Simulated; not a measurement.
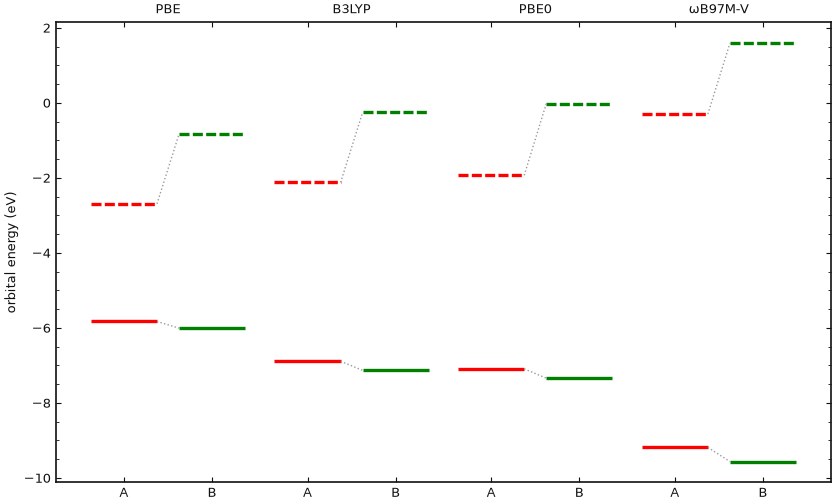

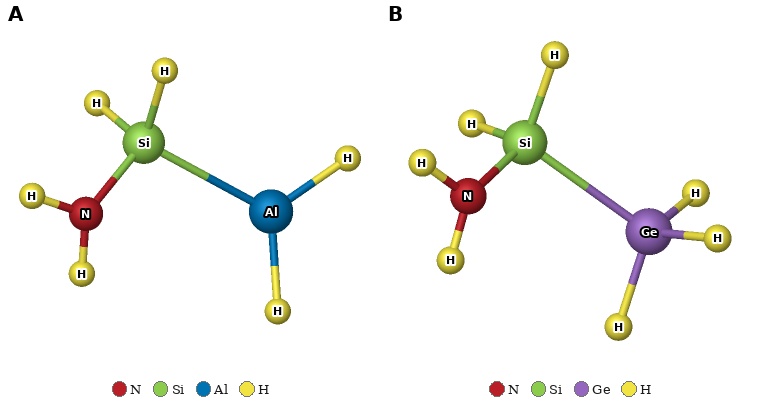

One change: A, AlSiNH₆ (SMILES N[SiH2][AlH2]), becomes B, GeSiNH₇ (SMILES N[SiH2][GeH3]). AlH₂ on Si is replaced by GeH₃. HOMO (solid) and LUMO (dashed) computed in def2-TZVPP at PBE0-D4/def2-TZVP geometries, both minima by their frequencies, gas phase. Empty levels above zero depend strongly on the basis.

### What does the change do to HOMO and LUMO?

PBE: the HOMO falls by 0.18 eV, the LUMO rises by 1.86 eV, and the separation goes from 3.13 to 5.17 eV. B3LYP: the HOMO falls by 0.24 eV, the LUMO rises by 1.87 eV, and the separation goes from 4.77 to 6.88 eV. PBE0: the HOMO falls by 0.25 eV, the LUMO rises by 1.91 eV, and the separation goes from 5.16 to 7.32 eV. ωB97M-V: the HOMO falls by 0.38 eV, the LUMO rises by 1.89 eV, and the separation goes from 8.88 to 11.15 eV.

### Do the functionals agree on the effect?

They agree on the direction for both levels; the HOMO shift lies between −0.38 and −0.18 eV and the LUMO shift between 1.86 and 1.91 eV, while the separations themselves differ by up to 6.0 eV between functionals.
